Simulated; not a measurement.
# Pt(100) / 2 layers LiF / Pt(100): current against voltage, part 2 of 2

How much leaks through the barrier in Pt(100) / 2 layers LiF / Pt(100)?

unnamed code; plane-wave DFT, PBE+D3(BJ), PAW files; relaxation of a short slab with its lowest layers held; PAW set soft_1 (the session's first sound run).

So far. Step 2 (Relaxing the junction's middle): The largest force component on a free atom ends at 0.024 eV/Å, under the tolerance of 0.03, after 5 steps.

## 3. The bias sweep

This step: plane-wave DFT, PBE, PAW files; density and current solved under bias between two reservoirs (Landauer), middle relaxed in a short slab, bulk layers laid on; PAW set soft_1.

System of this step: Pt(100) / 2 layers LiF / Pt(100). The cell holds 29 atoms: 25 Pt, 2 F and 2 Li. Cell: a = 2.773 Å, b = 2.773 Å, c = 66.585 Å, α = 90.0°, β = 90.0°, γ = 90.0°. It derives from LiF and Pt. Regions: left lead, 13 atoms (13 Pt); barrier, 4 atoms (2 F and 2 Li); right lead, 12 atoms (12 Pt). Vacuum lies along c.

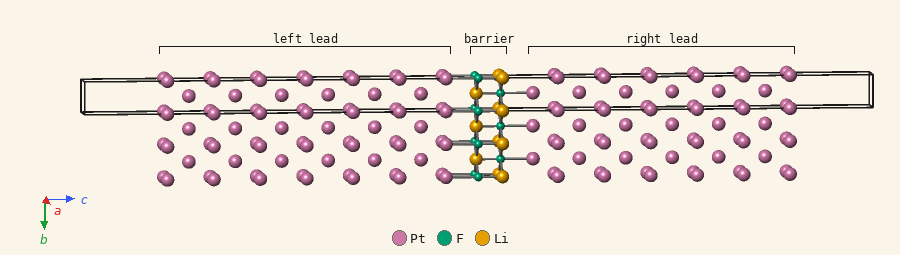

The cell of this step (platinum pink, fluorine teal, lithium orange). 1×3×1 cells are drawn. Some periodic images of atoms are drawn too.

The input, input.yaml:

```yaml
crystal:
  lattice:
    - [2.7731313745, 0.0, 0.0]
    - [0.0, 2.7731313745, 0.0]
    - [0.0, 0.0, 66.5845096445]
  atoms:
    - { symbol: Pt, position: [0.0, 0.0, 0.105129557] }
    - { symbol: Pt, position: [0.5, 0.5, 0.1345793496] }
    - { symbol: Pt, position: [0.0, 0.0, 0.1640291422] }
    - { symbol: Pt, position: [0.5, 0.5, 0.1934789348] }
    - { symbol: Pt, position: [0.0, 0.0, 0.2229287274] }
    - { symbol: Pt, position: [0.5, 0.5, 0.25237852] }
    - { symbol: Pt, position: [0.0, 0.0, 0.2818283126] }
    - { symbol: Pt, position: [0.5, 0.5, 0.3112781052] }
    - { symbol: Pt, position: [0.0, 0.0, 0.3407278978] }
    - { symbol: Pt, position: [0.5, 0.5, 0.3701776905] }
    - { symbol: Pt, position: [0.0, 0.0, 0.3996274831] }
    - { symbol: Pt, position: [0.5, 0.5, 0.4290476538] }
    - { symbol: Pt, position: [0.0, 0.0, 0.4584136261] }
    - { symbol: F, position: [0.0, 0.0, 0.4993963399] }
    - { symbol: Li, position: [0.5, 0.5, 0.498966116] }
    - { symbol: F, position: [0.5, 0.5, 0.5298563149] }
    - { symbol: Li, position: [0.0, 0.0, 0.530218684] }
    - { symbol: Pt, position: [0.5, 0.5, 0.5709915701] }
    - { symbol: Pt, position: [0.0, 0.0, 0.6003725169] }
    - { symbol: Pt, position: [0.5, 0.5, 0.6298223095] }
    - { symbol: Pt, position: [0.0, 0.0, 0.6592721022] }
    - { symbol: Pt, position: [0.5, 0.5, 0.6887218948] }
    - { symbol: Pt, position: [0.0, 0.0, 0.7181716874] }
    - { symbol: Pt, position: [0.5, 0.5, 0.74762148] }
    - { symbol: Pt, position: [0.0, 0.0, 0.7770712726] }
    - { symbol: Pt, position: [0.5, 0.5, 0.8065210652] }
    - { symbol: Pt, position: [0.0, 0.0, 0.8359708578] }
    - { symbol: Pt, position: [0.5, 0.5, 0.8654206504] }
    - { symbol: Pt, position: [0.0, 0.0, 0.894870443] }
kpoints:
  mp_grid: { grid: [7, 7, 1] }
hamiltonian:
  xc: pbe
  pseudopotentials: { kind: paw, paw: { folder: soft_1 } }
scf:
  occupations: { method: fermi_dirac, width: 0.1 }
  max_iter: 80
output:
  current_voltage:
    leads: [[4, 6], [23, 25]]
    bias: [0.25, 0.5, 1.0]
    kmesh: [20, 20]
    de: 0.036
    electrode_ends: [12, 17]
  write_potential: true
  write_density: true
  volumetric_format: npy
  elf: true
```

The run is started by

```sh
dft run input.yaml --threads 4 --pin off --max-ram 15360MiB --backend cpu --events-out ev --progress --plain --runs-dir out
```

Numbers of over 12 decimals in the logs are rounded to 6 here.

Log:

```text
[...]
Crystal: 29 atoms, lattice volume = 512.052 Å³
Basis set: ecut = 420 eV, 10187 PW (Γ)
Bands: 282, of which v1, the nominal top of the filled ones, is band 235 counted from 1 (234 counted from 0)
Symmetry: 8 space group operations
[...]
k-points: 10 of 49
[...]
SCF iter   1: F=—  HF=-315159.033439 eV  |F-HF|=—  |Δ(HF+E_count)|=         —  Δρ=8.59e-2  dr2=1.91e2  ethr=3.10e-3  ⟨swp⟩=6.1  Hψ=10476  notcnv=0  defer=69
[...]
SCF iter  14: F=-315146.581769 eV  HF=-315146.581769 eV  |F-HF|=4.22e-8  |Δ(HF+E_count)|=   1.30e-8  Δρ=1.68e-6  dr2=4.70e-8  ethr=2.13e-11  ⟨swp⟩=13.5  Hψ=11082  notcnv=0
SCF 1 converged in 14 iterations: F = -315146.581769 eV  dr2 = 4.70e-8
[...]
bias +0 V, iteration  1: dr2 2.66e-1 eV, mean Fermi level 16.3889 eV
bias +0 V, iteration  2: dr2 8.04e-3 eV, mean Fermi level 16.3872 eV
bias +0 V, iteration  3: dr2 4.42e-3 eV, mean Fermi level 16.3901 eV
bias +0 V, iteration  4: dr2 3.54e-4 eV, mean Fermi level 16.3899 eV
bias +0 V, iteration  5: dr2 7.89e-5 eV, mean Fermi level 16.3906 eV
bias +0 V, iteration  6: dr2 1.19e-5 eV, mean Fermi level 16.3902 eV
bias +0 V, iteration  7: dr2 3.59e-6 eV, mean Fermi level 16.3903 eV
bias +0 V, iteration  8: dr2 4.50e-7 eV, mean Fermi level 16.3902 eV
bias +0 V, iteration  9: dr2 7.28e-8 eV, mean Fermi level 16.3902 eV
bias +0.25 V, iteration  1: dr2 7.01e2 eV, mean Fermi level 16.3921 eV
bias +0.25 V, iteration  2: dr2 9.30e1 eV, mean Fermi level 16.3884 eV
bias +0.25 V, iteration  3: dr2 6.36e-1 eV, mean Fermi level 16.3860 eV
bias +0.25 V, iteration  4: dr2 9.35e-4 eV, mean Fermi level 16.3865 eV
bias +0.25 V, iteration  5: dr2 1.39e-4 eV, mean Fermi level 16.3865 eV
bias +0.25 V, iteration  6: dr2 8.31e-5 eV, mean Fermi level 16.3864 eV
bias +0.25 V, iteration  7: dr2 1.13e-5 eV, mean Fermi level 16.3865 eV
bias +0.25 V, iteration  8: dr2 8.53e-7 eV, mean Fermi level 16.3865 eV
bias +0.25 V, iteration  9: dr2 1.92e-7 eV, mean Fermi level 16.3865 eV
bias +0.25 V, iteration 10: dr2 2.51e-8 eV, mean Fermi level 16.3865 eV
bias +0.5 V, iteration  1: dr2 1.78e-5 eV, mean Fermi level 16.3830 eV
bias +0.5 V, iteration  2: dr2 2.00e-5 eV, mean Fermi level 16.3825 eV
bias +0.5 V, iteration  3: dr2 6.01e-7 eV, mean Fermi level 16.3827 eV
bias +0.5 V, iteration  4: dr2 1.72e-6 eV, mean Fermi level 16.3826 eV
bias +0.5 V, iteration  5: dr2 5.20e-8 eV, mean Fermi level 16.3827 eV
bias +1 V, iteration  1: dr2 1.03e-3 eV, mean Fermi level 16.3756 eV
bias +1 V, iteration  2: dr2 3.33e-4 eV, mean Fermi level 16.3749 eV
bias +1 V, iteration  3: dr2 5.94e-5 eV, mean Fermi level 16.3755 eV
bias +1 V, iteration  4: dr2 2.54e-5 eV, mean Fermi level 16.3753 eV
bias +1 V, iteration  5: dr2 3.81e-6 eV, mean Fermi level 16.3754 eV
bias +1 V, iteration  6: dr2 1.04e-6 eV, mean Fermi level 16.3754 eV
bias +1 V, iteration  7: dr2 1.32e-7 eV, mean Fermi level 16.3754 eV
bias +1 V, iteration  8: dr2 8.53e-8 eV, mean Fermi level 16.3754 eV
transmission: 311 of 3102 steps passed
transmission: 625 of 3102 steps passed
[...]
transmission: 3102 of 3102 steps passed
[...]
SCF converged after 14 iterations
Free energy (F): -315146.581769 eV
[...]
Internal energy: -315145.159443 eV  (E = F + TS)
E sigma→0 (E₀):  -315145.870606 eV
Entropy (-TS):   -1.422326 eV (-49.046 meV/atom)
Fermi energy:    16.383099 eV
[...]
--- Band table (eV; the first three rows and the last of 10) ---
  k-point 0: bands = [... 231 lower, 15.9220, 15.9220, 15.9447, 16.0011, 16.1287, 16.1327, 16.1656, 16.2625, ... 43 higher]
  k-point 1: bands = [... 231 lower, 15.6524, 15.6816, 15.7685, 15.8272, 15.9148, 15.9846, 16.0359, 16.1077, ... 43 higher]
  k-point 2: bands = [... 231 lower, 15.7251, 15.8913, 16.0116, 16.0492, 16.0857, 16.1227, 16.1676, 16.2698, ... 43 higher]
  k-point 9: bands = [... 231 lower, 16.9645, 16.9654, 17.0092, 17.0107, 17.3240, 17.3674, 18.1781, 18.2925, ... 43 higher]
--- Current–voltage curve ---
  leads      : [4, 6] from 7.00 to 30.52 and [23, 25] from 38.02 to 59.58 Å, reservoirs outside 21.97 and 45.86
  electrodes : end at 30.52 and 38.02 Å
  density    : 308 bands, filled at a thermal energy of 1.000e-1 eV; current at 300 K
  bias (V)   current (A)   every other point   every other energy   edges, levels   drop (V)   electrons moved   misfit (meV)   iterations
        +0      0.0000e0            0.0000e0             0.0000e0        0.0000e0     +0.000            0.00e0           54.2   9
     +0.25     7.0104e-8           6.9511e-8            7.0476e-8       3.0761e-9     +0.250           2.14e-3           54.0   10
      +0.5     1.4527e-7           1.5410e-7            1.4480e-7       3.3004e-9     +0.499           4.24e-3           53.8   5
        +1     2.8732e-7           2.7459e-7            2.8657e-7       7.7300e-9     +0.998           8.38e-3           53.6   8
  At 0 V the conductance is 2.9531e-7 S, 3.8400e12 S/m².
```

Elapsed: 23 min, on 4 threads of Arm Neoverse V2, shared host; peak memory 4.1 GiB; 63 min of CPU time.

In the SCF lines HF is the Harris–Foulkes energy and dr2 the Hartree energy of the density residual, in eV; the loop may stop once dr2 is under the threshold and the program's other checks hold. Hψ counts applications of the Hamiltonian.

This step gave:

- free energy: -315146.5818 eV
- energy at zero smearing: -315145.8706 eV
- Fermi energy: 16.38 eV
- conductance at 0 V: 3.84e12 S/m²
- conductance at 0 V per cell: 0.003811 G₀
- current at 0.25 V: 7.01e-8 A
- voltage drop at 0.25 V: 0.2496 V
- current at 0.5 V: 1.45e-7 A
- voltage drop at 0.5 V: 0.4992 V
- current at 1 V: 2.87e-7 A
- voltage drop at 1 V: 0.9980 V
- cell area: 7.690 Å²
- I/V at the lowest positive bias, per cell: 0.003619 G₀

Cell area 7.690 Å². The current through one cell, I by bias:

```csv
bias (V),"current through one cell, I (nA)"
0.000,0
0.250,70.1
0.500,145
1.000,287
```

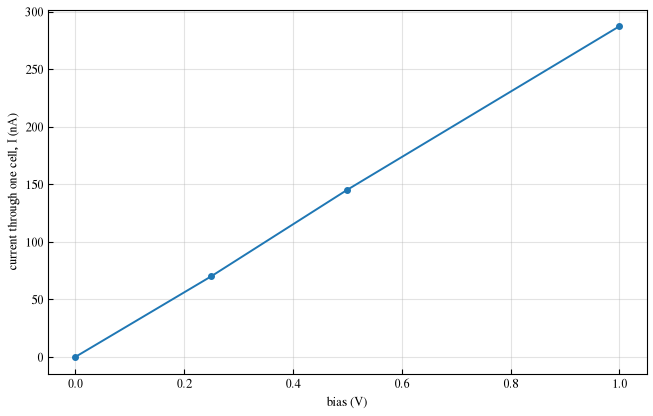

Current through one cell, I, plotted against bias.

Curves for up to five of the biases; the window between the two Fermi levels is ±V/2. Transmission per spin, zone mean against energy, zero at the mean Fermi level; read off at these points:

```csv
energy (eV),0 V,0.25 V,0.5 V,1 V
-0.60,-,-,-,0.00688
-0.58,-,-,-,0.00752
-0.47,-,-,0.00603,0.00786
-0.40,-,-,0.00556,0.00451
-0.20,0.00404,0.00511,0.00585,0.00437
-0.11,0.00582,0.00428,0.00406,0.00362
0.00,0.00377,0.00373,0.00413,0.00323
0.04,0.00389,0.00458,0.00350,0.00325
0.20,0.00323,0.00323,0.00255,0.00320
0.40,-,-,0.00238,0.00331
0.60,-,-,-,0.00218
```

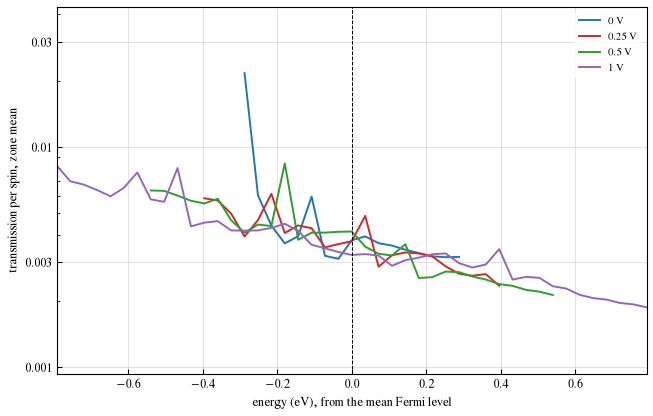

Transmission per spin, zone mean against energy.

Table of open channels of the leads at 0 V, zone mean by energy, zero at the Fermi level:

```csv
energy (eV),channels left,channels right
-0.288,2.34,2.32
-0.252,2.35,2.34
-0.216,2.43,2.44
-0.180,2.44,2.44
-0.144,2.34,2.34
-0.108,2.32,2.31
-0.072,2.26,2.26
-0.036,2.02,2.03
0.000,1.90,1.92
0.036,1.81,1.81
0.072,1.67,1.71
0.108,1.58,1.61
0.144,1.49,1.49
0.180,1.35,1.37
0.216,1.34,1.34
0.252,1.31,1.30
0.288,1.16,1.18
```

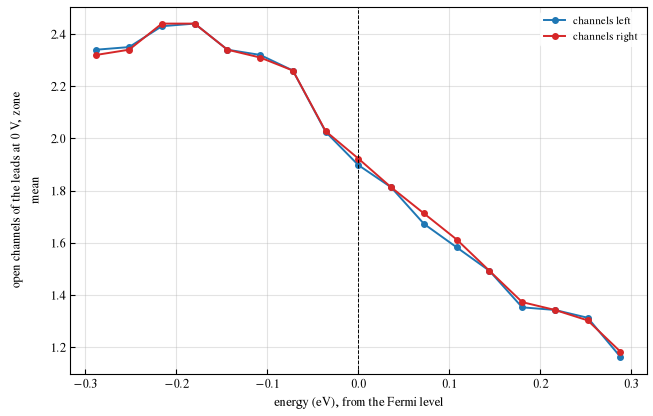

Open channels of the leads at 0 V, zone mean, plotted against energy.

Table of Hartree potential energy less that at 0 V, planar mean by z:

```csv
z (Å),0.25 V (eV),0.5 V (eV),1 V (eV)
0,-0.00331,-0.00571,-0.0114
5,0.108,0.217,0.434
10,0.121,0.243,0.485
15,0.121,0.242,0.485
20,0.121,0.241,0.483
25,0.121,0.242,0.485
30,0.121,0.241,0.481
35,-0.0432,-0.0872,-0.177
40,-0.129,-0.257,-0.514
45,-0.128,-0.257,-0.513
50,-0.129,-0.257,-0.514
55,-0.129,-0.257,-0.515
60,-0.129,-0.258,-0.516
65,-0.0393,-0.0775,-0.155
```

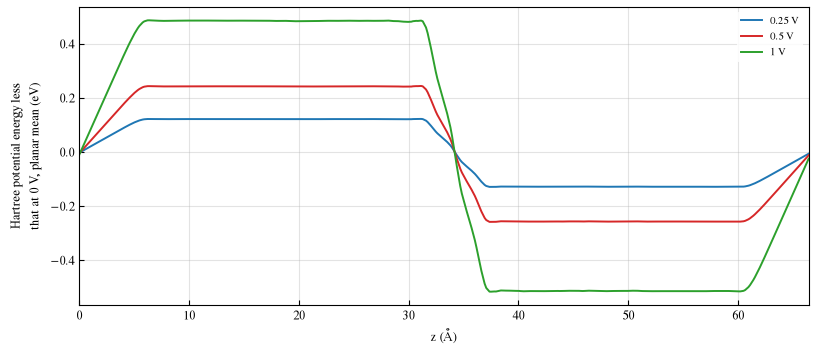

Hartree potential energy less that at 0 V, planar mean against z.

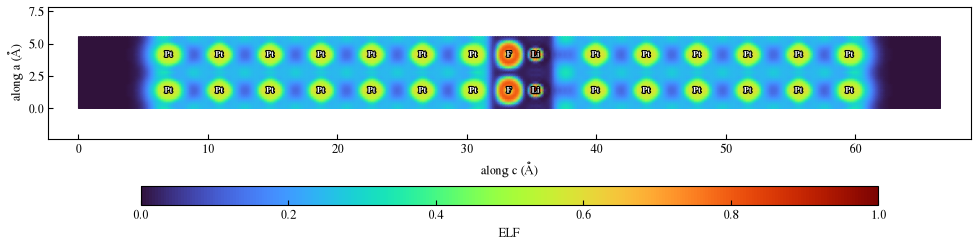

ELF in the ca plane at fractional y = 0.000, with atoms of Pt and F and Li within 0.2 Å of it. It is the smooth field of the valence electrons, not physical close to the nuclei. The map starts off the cell's origin, so that atoms lie inside it.

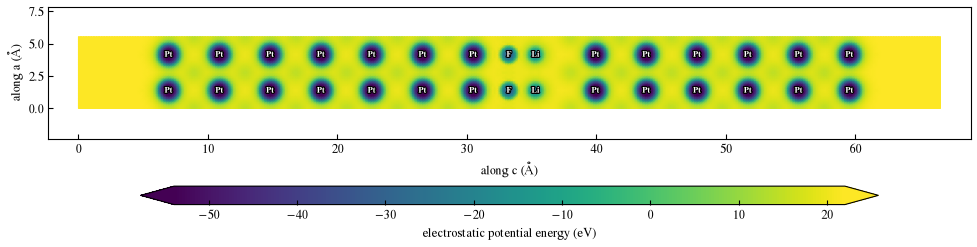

Electrostatic potential energy in the ca plane at fractional y = 0.000, with atoms of Pt and F and Li within 0.2 Å of it. With pseudopotentials it is smooth inside the atoms' cores, unlike the true potential. The map starts off the cell's origin, so that atoms lie inside it.

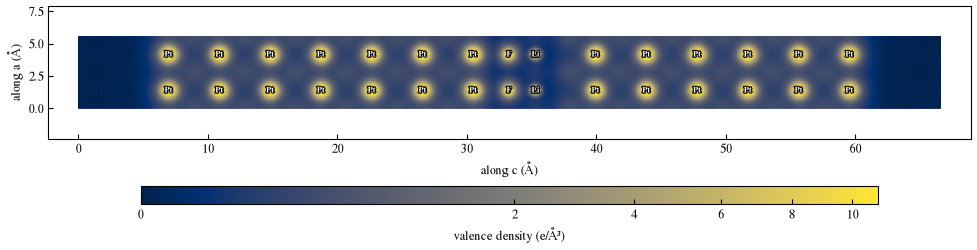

Valence density in the ca plane at fractional y = 0.000, with atoms of Pt and F and Li within 0.2 Å of it. It is the smooth field of the valence electrons, not physical close to the nuclei. The map starts off the cell's origin, so that atoms lie inside it. The colour scale is stretched toward low values.

The biased cycles converged, and the potential of a lead differs from one period to the next by at most 54 meV, more than the few hundredths of an eV wanted.

By hand: at 1 V the transmission averages 0.00370 per spin between −V/2 and V/2, so I ≈ G0 T V = 7.748×10⁻⁵ S × 0.00370 × 1 V = 2.9e-7 A, against 2.9e-7 A from the program's sum.

## 4. Slope of the curve

This step: plane-wave DFT, PBE, PAW files; density and current solved under bias between two reservoirs (Landauer), differences of the sweep; PAW set soft_1.

The dI/dV by differences by bias:

```csv
bias (V),dI/dV by differences (G0 a cell)
0.125,0.00362
0.375,0.00388
0.750,0.00367
```

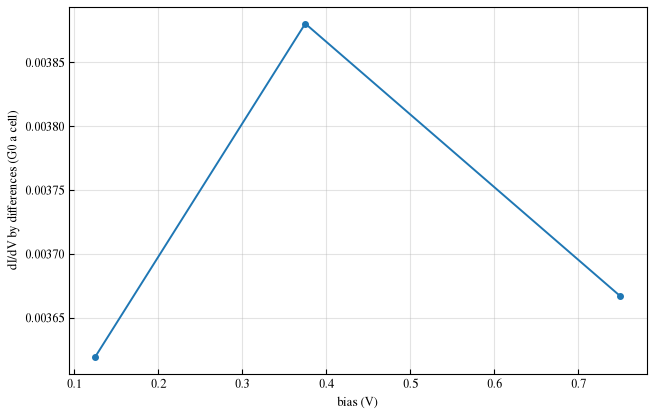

dI/dV by differences, plotted against bias.

## 5. What came out

- conductance at 0 V: 3.8e12 S/m²
- current density at 0.25 V: 9.12e11 A/m²
- current density at 0.5 V: 1.89e12 A/m²
- current density at 1 V: 3.74e12 A/m²
- voltage drop at 1 V: 0.998 V

In words: The junction passes 3.7e12 A/m² at 1 V and has a conductance of 3.8e12 S/m² at 0 V. With 0.0038 G0 per surface cell the junction is in the tunnelling regime. 99.8 % of the bias falls between the cuts in the two leads at 1 V, the rest at the reservoirs. I/V changes by a factor of 1.0 from 0.25 to 1 V: the curve is close to ohmic. The leads' potential fails to repeat by up to 54 meV, more than the few hundredths of an eV wanted. On every other k-point the current differs by up to 6.1 % (at 0.5 V), a sign, though no proof, that the mesh serves. A semilocal functional makes the barrier's gap too small, which is expected to leave the current too high. Spin-orbit coupling is left out, which matters for Pt. The LiF is strained by -2.6 % in plane.

[Logs are printed without paths, hosts, clocks, repeated set-up lines and the standing remarks that a program may print on its own settings, such as how far it seeks lower states.]

[Hosts, paths, dates, database ids (printed as entryN), source tags and the programs' standing remarks are cut or masked in the printed files.]
